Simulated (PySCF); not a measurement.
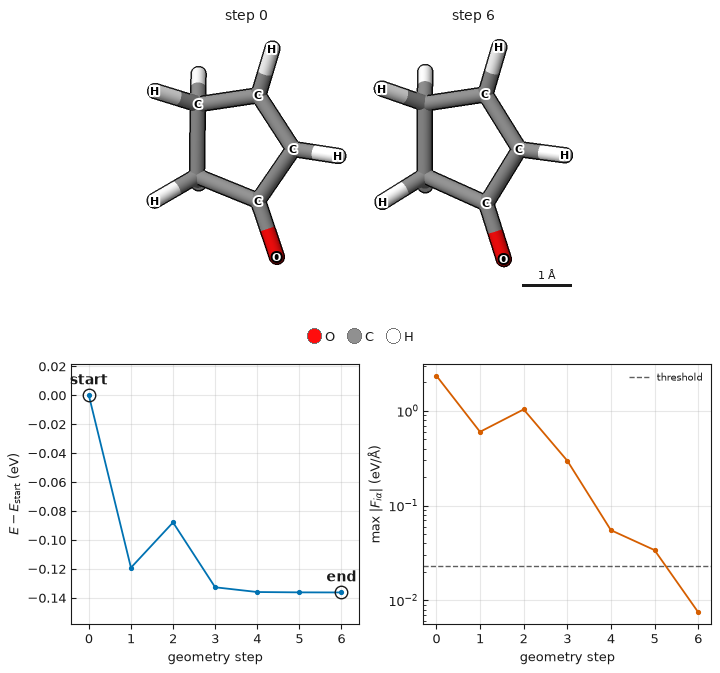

First and last geometry of a relaxation of C5H6O, with the history of the run. A stick model, seen from a free direction.

The start comes from MMFF94s.

These are results of PBE0-D3(BJ)/def2-SVP geometry optimisation, gas phase in PySCF, not measurements. 

**Did the run converge, and what did it change?**

It converged. A C atom moves most after the best rigid fit: 0.062 Å. Largest moves by element: C 0.062 Å, O 0.056 Å, H 0.052 Å. Some distances before and after: C–C 1.500 → 1.529 Å, C–H 1.075 → 1.091 Å, C–O 1.221 → 1.206 Å, C–C 1.468 → 1.481 Å. Among the angles between lasting bonds that change: C–C–C 111.8° → 106.9°, O–C–C 122.8° → 127.2°, C–C–C 106.0° → 110.0°. The energy falls by 0.136 eV in 6 geometry steps. The largest force component goes from 2.4 to 0.0075 eV/Å.

The PBE0-D3(BJ)/def2-SVP geometry optimisation behind this (12 atoms in its input) took 29 s of wall time on one thread (processor not recorded).
